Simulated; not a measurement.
# Current across vacuum gaps: Li(110) / 3.5 Å vacuum / Li(110) and others

Aim: how fast does the conductance fall with the vacuum gap, starting from Li(110) / 3.5 Å vacuum / Li(110)?

Main program and level: unnamed code; plane-wave DFT, r2SCAN, PAW files; density and current solved under bias between two reservoirs (Landauer), atoms on ideal sites.

## Step 1: The structure

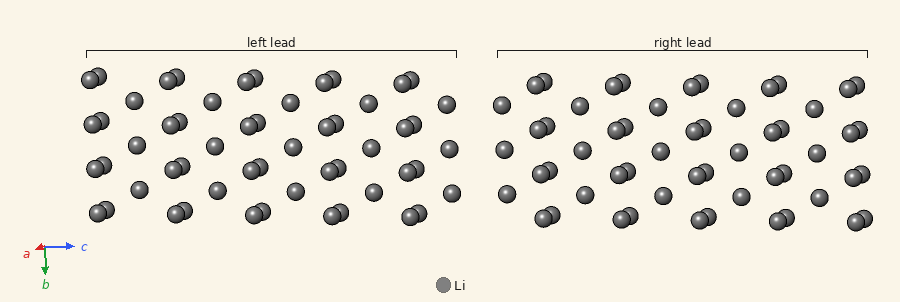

Start, viewed from the side, with the c axis across the page; lithium grey. 1×3×1 cells are drawn. Some periodic images of atoms are drawn too.

The cell holds 20 atoms: 20 Li. Its edges and angles: a = 3.040 Å, b = 3.040 Å, c = 62.175 Å, α = 90.0°, β = 90.0°, γ = 109.5°. It derives from Li. Regions: left lead, 10 atoms (10 Li); right lead, 10 atoms (10 Li). Vacuum lies along c.

## Step 2: Gap of 3.5 Å

The density is solved on a 7×7 mesh with one point along the slab's normal, since vacuum closes the cell; the transmission takes a finer 14×14 mesh, because tunnelling weighs small parts of the zone. The current is taken at 300 K, and the energy step of 0.036 eV resolves that Fermi function; the density is filled with the wider smearing of 0.1 eV, which the coarser mesh needs. The outer part of each lead acts as a reservoir.

File input.yaml:

```yaml
crystal:
  lattice:
    - [1.755, -2.481944802, 0.0]
    - [1.755, 2.481944802, 0.0]
    - [0.0, 0.0, 62.1750064354]
  atoms:
    - { symbol: Li, position: [0.0, 0.0, 0.1125854327] }
    - { symbol: Li, position: [0.5, 0.5, 0.1525041226] }
    - { symbol: Li, position: [0.0, 0.0, 0.1924228125] }
    - { symbol: Li, position: [0.5, 0.5, 0.2323415024] }
    - { symbol: Li, position: [0.0, 0.0, 0.2722601923] }
    - { symbol: Li, position: [0.5, 0.5, 0.3121788822] }
    - { symbol: Li, position: [0.0, 0.0, 0.3520975721] }
    - { symbol: Li, position: [0.5, 0.5, 0.392016262] }
    - { symbol: Li, position: [0.0, 0.0, 0.4319349519] }
    - { symbol: Li, position: [0.5, 0.5, 0.4718536418] }
    - { symbol: Li, position: [0.5, 0.5, 0.5281463582] }
    - { symbol: Li, position: [0.0, 0.0, 0.5680650481] }
    - { symbol: Li, position: [0.5, 0.5, 0.607983738] }
    - { symbol: Li, position: [0.0, 0.0, 0.6479024279] }
    - { symbol: Li, position: [0.5, 0.5, 0.6878211178] }
    - { symbol: Li, position: [0.0, 0.0, 0.7277398077] }
    - { symbol: Li, position: [0.5, 0.5, 0.7676584976] }
    - { symbol: Li, position: [0.0, 0.0, 0.8075771875] }
    - { symbol: Li, position: [0.5, 0.5, 0.8474958774] }
    - { symbol: Li, position: [0.0, 0.0, 0.8874145673] }
kpoints:
  mp_grid: { grid: [7, 7, 1] }
hamiltonian:
  xc: r2scan
scf:
  occupations: { method: fermi_dirac, width: 0.1 }
  max_iter: 80
output:
  current_voltage:
    leads: [[4, 6], [14, 16]]
    bias: [0.25, 0.5, 1.0]
    kmesh: [14, 14]
    de: 0.036
    electrode_ends: [9, 10]
  write_potential: true
  write_density: true
  volumetric_format: npy
  elf: true
```

On the command line:

```
$ dft run input.yaml --threads 8 --pin off --max-ram 14336MiB --backend cpu --events-out ev --progress --plain --runs-dir out
```

Output:

```text
Engine: dft, x86_64-unknown-linux-gnu
Pseudopotentials: kind: paw
Pseudopotential: Li, paw, valence charge 3, recommended cutoff 500 eV (meta_gga), Li.paw
Functional definition: r2SCAN
  parameter k0 = 0.174
  parameter k1 = 0.065
  parameter a1 = 4.9479
  exchange = r2scan_x(k0 = k0, k1 = k1, a1 = a1)
  correlation = r2scan_c
Crystal: 20 atoms, lattice volume = 541.645 Å³
Basis set: ecut = 500 eV, 13853 PW (Γ), exchange–correlation on 96×96×1920 points (64 copies of the dense FFT grid, shifted against one another)
Bands: 50, of which v1, the nominal top of the filled ones, is band 30 counted from 1 (29 counted from 0)
Symmetry: 8 space group operations
Space group: Cmmm (ITA 65), of the structure as read, at distance tolerance 8.2e-5 Å
k-points: 16 of 49
Non-local potential: Li, projectors of the file, l = 0: 3, l = 1: 2, l = 2: 1
PAW form: soft (Blöchl's): semilocal exchange-correlation on the pseudo side does not see the compensation charge
PAW one-centre angular grid: Li, 302 points (default); XC on 327 of its mesh's 2665 points in the sphere
Initial density: superposition of atomic densities (neutral atoms: chi_scale 0, normalization atom), corrected by the library's trained network
Initial wavefunctions: pseudopotential atomic-orbital guess
Functional: x = r2scan, c = r2scan; τ floored in thin density (d = 2e-4 eV/Å³)
SCF iter   1: F=—  HF=-4102.142410 eV  |F-HF|=—  |Δ(HF+E_count)|=         —  Δρ=2.23e-3  dr2=2.27e0  dr2_τ=5.38e-3  ethr=1.77e-3  ⟨swp⟩=12.5  Hψ=5254  notcnv=0  defer=20
preconditioner: auto → LDOS  [metal: Δε(μ)=0.021 eV  Ē_g=4.052 eV  σ=0.100 eV  W_gap=0.05  n_scr=36 (ndim 8)  ℏωp=7.1 eV  f_vac=0.157  D(μ)=8.91/eV (n_scr^D=34)  β→1.0]
SCF iter   2: F=—  HF=-4102.131069 eV  |F-HF|=—  |Δ(HF+E_count)|=   1.13e-2  Δρ=3.67e-4  dr2=2.82e-3  dr2_τ=6.43e-5  ethr=1.77e-3  ⟨swp⟩=2.3  Hψ=1127  notcnv=0  defer=40
SCF iter   3: F=—  HF=-4102.130023 eV  |F-HF|=—  |Δ(HF+E_count)|=   1.05e-3  Δρ=9.56e-5  dr2=1.68e-3  dr2_τ=6.43e-7  ethr=4.71e-6  ⟨swp⟩=2.1  Hψ=1127  notcnv=0  defer=40
SCF iter   4: F=—  HF=-4102.130050 eV  |F-HF|=—  |Δ(HF+E_count)|=   2.67e-5  Δρ=3.06e-5  dr2=2.04e-5  dr2_τ=4.99e-8  ethr=2.80e-6  ⟨swp⟩=1.0  Hψ=760  notcnv=0  defer=40
SCF iter   5: F=—  HF=-4102.130073 eV  |F-HF|=—  |Δ(HF+E_count)|=   2.29e-5  Δρ=7.60e-6  dr2=1.44e-5  dr2_τ=2.24e-9  ethr=3.40e-8  ⟨swp⟩=1.9  Hψ=941  notcnv=0  defer=40
SCF iter   6: F=—  HF=-4102.130074 eV  |F-HF|=—  |Δ(HF+E_count)|=   6.45e-7  Δρ=2.46e-6  dr2=3.12e-7  dr2_τ=4.57e-10  ethr=2.40e-8  ⟨swp⟩=1.2  Hψ=767  notcnv=0  defer=40
SCF iter   7: F=—  HF=-4102.130074 eV  |F-HF|=—  |Δ(HF+E_count)|=   1.00e-7  Δρ=6.58e-7  dr2=1.04e-7  dr2_τ=2.18e-11  ethr=1.67e-10  ⟨swp⟩=16.2  Hψ=2984  notcnv=0
SCF iter   8: F=-4102.130074 eV  HF=-4102.130074 eV  |F-HF|=5.46e-9  |Δ(HF+E_count)|=  6.18e-11  Δρ=1.52e-7  dr2=4.51e-9  dr2_τ=1.35e-12  ethr=1.67e-10  ⟨swp⟩=3.0  Hψ=1409  notcnv=0
SCF 1 converged in 8 iterations: F = -4102.130074 eV  dr2 = 4.51e-9
  greatest PAW one-centre occupation: 0.999 electrons in one spin orbital (limit 2), on the Li atom at site 18 (counted from 0), in its partial waves of l = 0
bias +0 V, iteration  1: dr2 3.74e-3 eV, mean Fermi level 0.1068 eV
bias +0 V, iteration  2: dr2 1.13e-5 eV, mean Fermi level 0.1092 eV
bias +0 V, iteration  3: dr2 4.75e-6 eV, mean Fermi level 0.1096 eV
bias +0 V, iteration  4: dr2 1.58e-7 eV, mean Fermi level 0.1099 eV
bias +0 V, iteration  5: dr2 2.39e-8 eV, mean Fermi level 0.1101 eV
bias +0.25 V, iteration  1: dr2 8.39e0 eV, mean Fermi level 0.1067 eV
bias +0.25 V, iteration  2: dr2 2.88e-2 eV, mean Fermi level 0.1083 eV
bias +0.25 V, iteration  3: dr2 3.43e-3 eV, mean Fermi level 0.1105 eV
bias +0.25 V, iteration  4: dr2 1.95e-4 eV, mean Fermi level 0.1101 eV
bias +0.25 V, iteration  5: dr2 1.30e-6 eV, mean Fermi level 0.1101 eV
bias +0.25 V, iteration  6: dr2 1.01e-7 eV, mean Fermi level 0.1101 eV
bias +0.25 V, iteration  7: dr2 4.92e-8 eV, mean Fermi level 0.1101 eV
bias +0.5 V, iteration  1: dr2 8.25e0 eV, mean Fermi level 0.1051 eV
bias +0.5 V, iteration  2: dr2 8.94e-2 eV, mean Fermi level 0.1041 eV
bias +0.5 V, iteration  3: dr2 5.93e-4 eV, mean Fermi level 0.1088 eV
bias +0.5 V, iteration  4: dr2 2.56e-5 eV, mean Fermi level 0.1083 eV
bias +0.5 V, iteration  5: dr2 1.53e-6 eV, mean Fermi level 0.1085 eV
bias +0.5 V, iteration  6: dr2 2.35e-7 eV, mean Fermi level 0.1085 eV
bias +0.5 V, iteration  7: dr2 6.04e-9 eV, mean Fermi level 0.1086 eV
bias +1 V, iteration  1: dr2 3.08e1 eV, mean Fermi level 0.0929 eV
bias +1 V, iteration  2: dr2 3.33e-1 eV, mean Fermi level 0.0844 eV
bias +1 V, iteration  3: dr2 2.67e-3 eV, mean Fermi level 0.1005 eV
bias +1 V, iteration  4: dr2 1.30e-4 eV, mean Fermi level 0.0987 eV
bias +1 V, iteration  5: dr2 2.23e-5 eV, mean Fermi level 0.0997 eV
bias +1 V, iteration  6: dr2 1.46e-6 eV, mean Fermi level 0.1000 eV
bias +1 V, iteration  7: dr2 2.57e-7 eV, mean Fermi level 0.1003 eV
bias +1 V, iteration  8: dr2 1.12e-7 eV, mean Fermi level 0.1004 eV
bias +1 V, iteration  9: dr2 8.71e-9 eV, mean Fermi level 0.1004 eV
transmission: 200 of 1938 steps passed
transmission: 388 of 1938 steps passed
[...]
transmission: 1938 of 1938 steps passed
WARN: The output density's exchange-correlation potential varies sharply where the density is thin. Do not read a vacuum level from v_tot or v_xc, or from such a field of the output density. On a cell that repeats whose density bears no net charge and no dipole along the vacuum's axis use v_es (v_loc + v_h of the components); under efield.dipole_correction with no amplitude use v_es + v_field, which holds any externa [...]
SCF converged after 8 iterations
Free energy (F): -4102.130074 eV
Harris-Foulkes:  -4102.130074 eV  (|F-HF|=5.46e-9)
Internal energy: -4101.840051 eV  (E = F + TS)
E sigma→0 (E₀):  -4101.985063 eV
Entropy (-TS):   -0.290022 eV (-14.501 meV/atom)
Fermi energy:    0.109306 eV
--- Per-component energies (eV) ---
  E_band       = -1953.959840
  E_kinetic    = 419.185555
  E_local      = -15016.450886  (includes V_loc(G=0)·N_el)
  E_nonlocal   = -666.909192
  E_hartree    = 6940.376981
  E_xc         = -189.728815
  E_vxc        = -270.514588  (∫ρ·V_xc dr)
  E_paw        = -436.259036  (= ΣΔE_a)
  E_vpaw       = -316.621712  (= ΣTr[D̂ρ^β])
  E_aug_tail   = -0.001942  (compensation charges beyond the density's cutoff)
  E_vtau       = 16.593582  (kinetic-family band-sum trace: ∫τ·v_τ [+ j·A + Jᵃ·Aᵃ] dr)
  E_ewald      = 4847.947284
  E_smearing   = -0.290022  (= −TS)
  E_closure    = 0.000000  (closes the sum)
  Σ components = -4102.130074   (vs F -4102.130074, Δ=0.00e0)
--- Band table (eV; the first three rows and the last of 16) ---
  k-point 0: bands = [... 26 lower, -3.1131, -3.0111, -2.7402, -2.5935, -2.2849, -2.0866, -1.7490, -1.4905, ... 16 higher]
  k-point 1: bands = [... 26 lower, -2.7976, -2.6977, -2.4231, -2.2793, -1.9652, -1.7702, -1.4246, -1.1695, ... 16 higher]
  k-point 2: bands = [... 26 lower, -1.8627, -1.7700, -1.4916, -1.3574, -1.0363, -0.8538, -0.4958, -0.2562, ... 16 higher]
  k-point 15: bands = [... 26 lower, 0.5470, 0.6351, 0.9739, 1.0998, 1.4959, 1.6642, 2.1120, 2.3280, ... 16 higher]
--- Current–voltage curve ---
  leads      : [4, 6] from 7.00 to 29.34 and [14, 16] from 32.84 to 55.18 Å, reservoirs outside 21.21 and 40.96
  electrodes : end at 29.34 and 32.84 Å
  density    : 88 bands, filled at a thermal energy of 1.000e-1 eV; current at 300 K
  bias (V)   current (A)   every other point   every other energy   edges, levels   drop (V)   electrons moved   misfit (meV)   iterations
        +0      0.0000e0            0.0000e0             0.0000e0        0.0000e0     +0.000            0.00e0            8.7   5
     +0.25     1.2369e-5           1.2184e-5            1.2372e-5       5.2950e-9     +0.098           1.94e-3           39.5   7
      +0.5     2.4408e-5           2.4240e-5            2.4409e-5       1.5002e-9     +0.200           3.88e-3           72.9   7
        +1     4.6523e-5           4.7447e-5            4.6530e-5       9.8125e-9     +0.405           6.82e-3          152.2   9
  At 0 V the conductance is 4.9954e-5 S, 5.7342e14 S/m².
```

Wall time 2.2 min (8 threads of AMD EPYC 9R45, shared host); peak memory 3.8 GiB.

This step gave:

```
free energy                               : -4102.1301 eV
energy at zero smearing                   : -4101.9851 eV
Fermi energy                              : 0.1093 eV
conductance at 0 V                        : 5.73e14 S/m²
conductance at 0 V per cell               : 0.6447 G₀
current at 0.25 V                         : 1.24e-5 A
voltage drop at 0.25 V                    : 0.09849 V
current at 0.5 V                          : 2.44e-5 A
voltage drop at 0.5 V                     : 0.1996 V
current at 1 V                            : 4.65e-5 A
voltage drop at 1 V                       : 0.4048 V
cell area                                 : 8.712 Å²
I/V at the lowest positive bias, per cell : 0.6386 G₀
```

Cell area 8.712 Å². Table of current through one cell, I by bias:

| bias (V) | current through one cell, I (μA) |
| --- | --- |
| 0.000 | 0 |
| 0.250 | 12.4 |
| 0.500 | 24.4 |
| 1.000 | 46.5 |

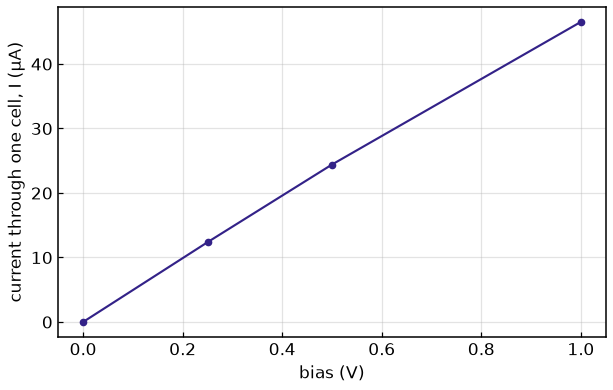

Current through one cell, I against bias.

Curves for up to five of the biases; the window between the two Fermi levels is ±V/2. Table of transmission per spin, zone mean by energy, zero at the mean Fermi level; read off at these points:

| energy (eV) | 0 V | 0.25 V | 0.5 V | 1 V |
| --- | --- | --- | --- | --- |
| -0.60 | - | - | - | 0.498 |
| -0.40 | - | - | 0.545 | 0.544 |
| -0.20 | 0.600 | 0.598 | 0.588 | 0.566 |
| 0.00 | 0.636 | 0.639 | 0.630 | 0.627 |
| 0.20 | 0.680 | 0.675 | 0.661 | 0.637 |
| 0.25 | 0.682 | 0.675 | 0.668 | 0.654 |
| 0.36 | - | 0.677 | 0.671 | 0.646 |
| 0.40 | - | - | 0.657 | 0.646 |
| 0.60 | - | - | - | 0.602 |

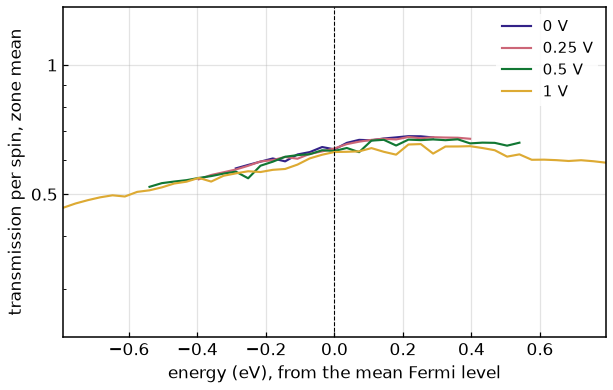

Transmission per spin, zone mean against energy.

The open channels of the leads at 0 V, zone mean by energy, zero at the Fermi level:

| energy (eV) | channels left | channels right |
| --- | --- | --- |
| -0.288 | 0.791 | 0.791 |
| -0.252 | 0.821 | 0.821 |
| -0.216 | 0.821 | 0.821 |
| -0.180 | 0.821 | 0.821 |
| -0.144 | 0.801 | 0.801 |
| -0.108 | 0.821 | 0.821 |
| -0.072 | 0.821 | 0.821 |
| -0.036 | 0.883 | 0.883 |
| 0.000 | 0.862 | 0.862 |
| 0.036 | 0.883 | 0.883 |
| 0.072 | 0.883 | 0.883 |
| 0.108 | 0.883 | 0.883 |
| 0.144 | 0.883 | 0.883 |
| 0.180 | 0.883 | 0.883 |
| 0.216 | 0.903 | 0.903 |
| 0.252 | 0.903 | 0.903 |
| 0.288 | 0.903 | 0.903 |

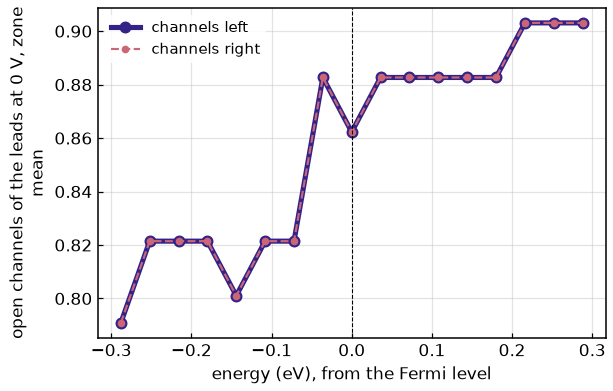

Open channels of the leads at 0 V, zone mean against energy.

Table of Hartree potential energy less that at 0 V, planar mean by z:

| z (Å) | 0.25 V (eV) | 0.5 V (eV) | 1 V (eV) |
| --- | --- | --- | --- |
| 0 | 0.00142 | 0.00474 | 0.0101 |
| 5 | 0.117 | 0.237 | 0.481 |
| 10 | 0.119 | 0.237 | 0.475 |
| 15 | 0.0783 | 0.159 | 0.325 |
| 20 | 0.0516 | 0.104 | 0.212 |
| 25 | 0.0579 | 0.113 | 0.214 |
| 30 | 0.0407 | 0.0833 | 0.161 |
| 35 | -0.0538 | -0.103 | -0.165 |
| 40 | -0.0530 | -0.112 | -0.229 |
| 45 | -0.0686 | -0.138 | -0.290 |
| 50 | -0.107 | -0.217 | -0.445 |
| 55 | -0.124 | -0.249 | -0.503 |
| 60 | -0.0526 | -0.104 | -0.211 |

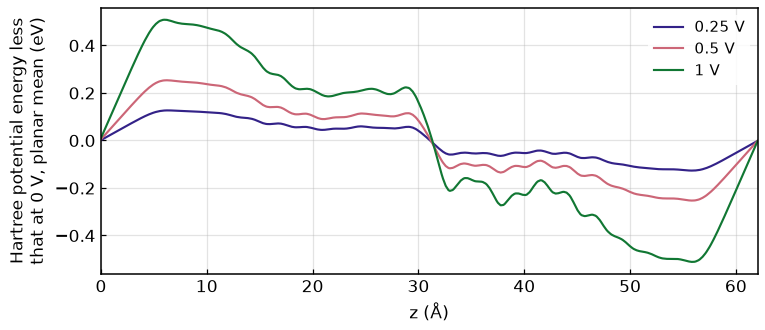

Hartree potential energy less that at 0 V, planar mean, plotted against z.

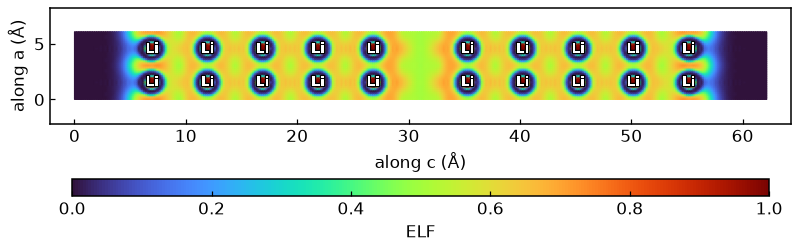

ELF in the ca plane at fractional y = 0.000, with atoms of Li within 0.2 Å of it. It is the smooth field of the valence electrons, not physical close to the nuclei. The map starts off the cell's origin, so that atoms lie inside it.

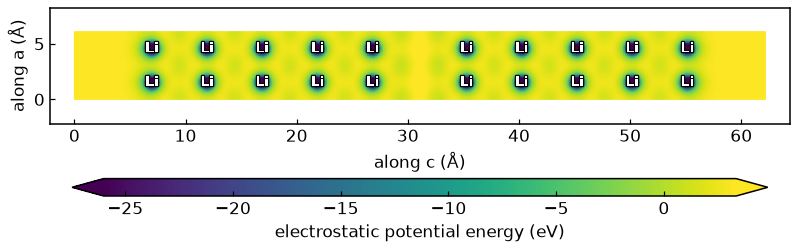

Electrostatic potential energy in the ca plane at fractional y = 0.000, with atoms of Li within 0.2 Å of it. With pseudopotentials it is smooth inside the atoms' cores, unlike the true potential. The map starts off the cell's origin, so that atoms lie inside it.

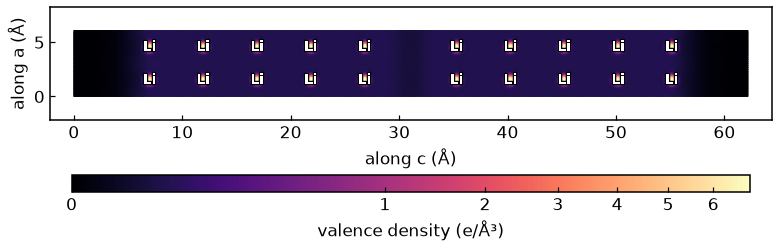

Valence density in the ca plane at fractional y = 0.000, with atoms of Li within 0.2 Å of it. It is the smooth field of the valence electrons, not physical close to the nuclei. The map starts off the cell's origin, so that atoms lie inside it. The colour scale is stretched toward low values.

I/V at 0.25 V is 0.6386 G0 per cell.

By hand: at 1 V the transmission averages 0.602 per spin between −V/2 and V/2, so I ≈ G0 T V = 7.748×10⁻⁵ S × 0.602 × 1 V = 4.7e-5 A, against 4.7e-5 A from the program's sum.

## Step 3: The sweep at 4.5 Å, gap 4.5 A, plane to plane

The gap changes to 4.5 Å.

The cell differs from the one that the last finished run ended in (c 62.175 → 63.175 Å).

File input.yaml:

```yaml
crystal:
  lattice:
    - [1.755, -2.481944802, 0.0]
    - [1.755, 2.481944802, 0.0]
    - [0.0, 0.0, 63.1750064354]
  atoms:
    - { symbol: Li, position: [0.0, 0.0, 0.1108033128] }
    - { symbol: Li, position: [0.5, 0.5, 0.150090128] }
    - { symbol: Li, position: [0.0, 0.0, 0.1893769432] }
    - { symbol: Li, position: [0.5, 0.5, 0.2286637584] }
    - { symbol: Li, position: [0.0, 0.0, 0.2679505735] }
    - { symbol: Li, position: [0.5, 0.5, 0.3072373887] }
    - { symbol: Li, position: [0.0, 0.0, 0.3465242039] }
    - { symbol: Li, position: [0.5, 0.5, 0.3858110191] }
    - { symbol: Li, position: [0.0, 0.0, 0.4250978343] }
    - { symbol: Li, position: [0.5, 0.5, 0.4643846495] }
    - { symbol: Li, position: [0.5, 0.5, 0.5356153505] }
    - { symbol: Li, position: [0.0, 0.0, 0.5749021657] }
    - { symbol: Li, position: [0.5, 0.5, 0.6141889809] }
    - { symbol: Li, position: [0.0, 0.0, 0.6534757961] }
    - { symbol: Li, position: [0.5, 0.5, 0.6927626113] }
    - { symbol: Li, position: [0.0, 0.0, 0.7320494265] }
    - { symbol: Li, position: [0.5, 0.5, 0.7713362416] }
    - { symbol: Li, position: [0.0, 0.0, 0.8106230568] }
    - { symbol: Li, position: [0.5, 0.5, 0.849909872] }
    - { symbol: Li, position: [0.0, 0.0, 0.8891966872] }
kpoints:
  mp_grid: { grid: [7, 7, 1] }
hamiltonian:
  xc: r2scan
scf:
  occupations: { method: fermi_dirac, width: 0.1 }
  max_iter: 80
output:
  current_voltage:
    leads: [[4, 6], [14, 16]]
    bias: [0.25, 0.5, 1.0]
    kmesh: [14, 14]
    de: 0.036
    electrode_ends: [9, 10]
  write_potential: true
  write_density: true
  volumetric_format: npy
```

Output:

```text
[...]
Crystal: 20 atoms, lattice volume = 550.357 Å³
Basis set: ecut = 500 eV, 14097 PW (Γ), exchange–correlation on 96×96×1920 points (64 copies of the dense FFT grid, shifted against one another)
Bands: 50, of which v1, the nominal top of the filled ones, is band 30 counted from 1 (29 counted from 0)
Symmetry: 8 space group operations
[...]
k-points: 16 of 49
[...]
--- Current–voltage curve ---
[...]
electrodes : end at 29.34 and 33.84 Å
  density    : 87 bands, filled at a thermal energy of 1.000e-1 eV; current at 300 K
[...]
+0.25     6.7651e-6           6.7413e-6            6.7653e-6      5.0351e-11     +0.177           3.03e-3           21.4   7
      +0.5     1.3255e-5           1.3276e-5            1.3255e-5      4.5121e-10     +0.357           5.89e-3           31.1   7
[...]
At 0 V the conductance is 2.7215e-5 S, 3.1240e14 S/m².
[key lines of the parts left out:]
SCF converged after 7 iterations
Free energy (F): -4101.940301 eV
Fermi energy:    0.070884 eV
```

It took 2.2 min on 8 threads; peak memory 3.7 GiB.

This step gave:

* free energy: -4101.9403 eV
* energy at zero smearing: -4101.7932 eV
* Fermi energy: 0.07088 eV
* conductance at 0 V: 3.12e14 S/m²
* conductance at 0 V per cell: 0.3512 G₀
* current at 0.25 V: 6.77e-6 A
* voltage drop at 0.25 V: 0.1765 V
* current at 0.5 V: 1.33e-5 A
* voltage drop at 0.5 V: 0.3572 V
* current at 1 V: 2.43e-5 A
* voltage drop at 1 V: 0.7259 V
* I/V at the lowest positive bias, per cell: 0.3493 G₀

Cell area 8.712 Å². Current through one cell, I against bias:

| bias (V) | current through one cell, I (μA) |
| --- | --- |
| 0.000 | 0 |
| 0.250 | 6.77 |
| 0.500 | 13.3 |
| 1.000 | 24.3 |

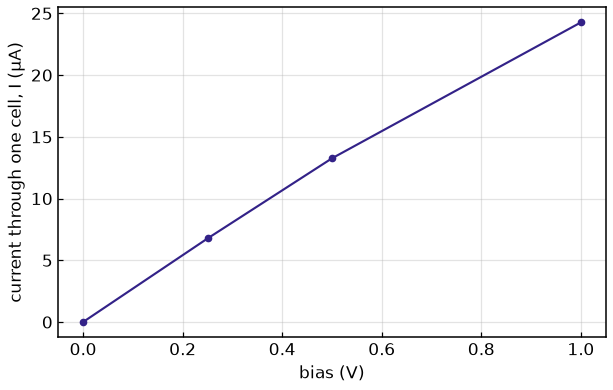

Current through one cell, I, plotted against bias.

I/V at 0.25 V is 0.3493 G0 per cell, against 0.6386 at 3.5 Å.

(Continued in part 2 of 2.)

[Logs are printed without paths, hosts, clocks, repeated set-up lines and the standing remarks that a program may print on its own settings, such as how far it seeks lower states.]

[Hosts, paths, dates, database ids (printed as entryN), source tags and the programs' standing remarks are cut or masked in the printed files.]
